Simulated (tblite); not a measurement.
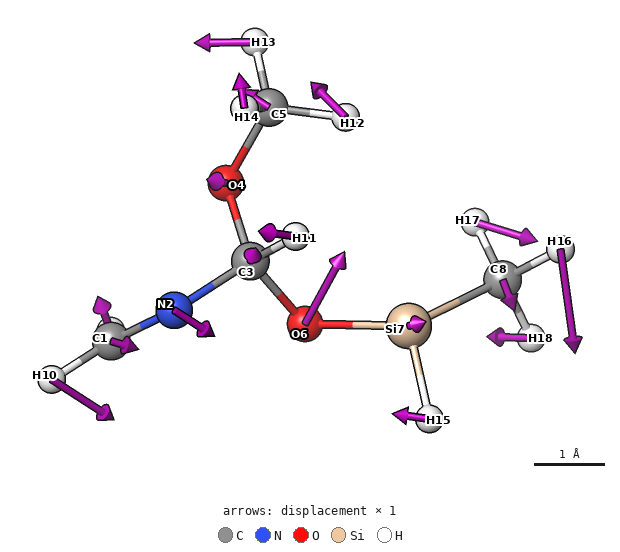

This is a relaxation of C4H10NO2Si (multiplicity 2). The starting structure is drawn; purple arrows show the displacements, at their true length. The two geometries are superimposed by the best rigid fit.

A ball-and-stick model, seen face on.

These are results of GFN2-xTB geometry optimisation, gas phase (tblite 0.8.0), not measurements. 

Describe the change and its energy.

Answer. The largest move after the best rigid fit is that of an H atom, 1.60 Å. By element the largest moves are H 1.60 Å, O 1.33 Å, N 0.81 Å, C 0.51 Å, Si 0.35 Å. Among the contacts that change: O–Si 1.720 → 1.645 Å, C–H 1.124 → 1.084 Å, C–O 1.399 → 1.368 Å, C–N 1.281 → 1.253 Å. Among the angles between lasting bonds that change: C–O–Si 104.6° → 126.2°, C–O–C 105.7° → 113.5°, O–Si–C 109.7° → 102.1°. Among other motions, groups turn about O–Si by about 80°, C–O by about 60°, C–N by about 60°. Over 185 geometry steps the energy falls by 1.114 eV.

Time and hardware: the GFN2-xTB geometry optimisation behind this (18 atoms in its input) needed 1.1 s of wall time on one thread of Arm Neoverse V2, with a peak memory of 0.18 GiB. The host was shared with other jobs.
